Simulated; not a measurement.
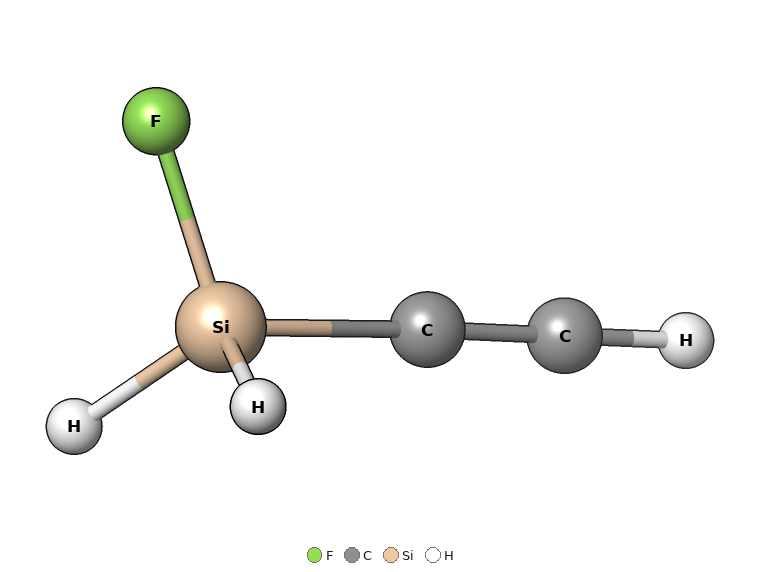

The geometry was computed by an optimisation with PBE0-D4/def2-TZVP. No frequency run is at hand to confirm it as a minimum. Method: RKS PBE0-D4/def2-TZVPP.

Give the HOMO energy (Kohn–Sham orbital) at this level.

−8.57 eV.

What is the LUMO energy (Kohn–Sham orbital)?

−0.87 eV.

Give the dispersion correction at this level.

−9.5 kJ/mol.

Cost: the PBE0-D4/def2-TZVPP run behind this (7 atoms in its input) took 1.7 s (wall time) on 2 threads of Arm Neoverse V2. The host was shared, and the program was a development build.
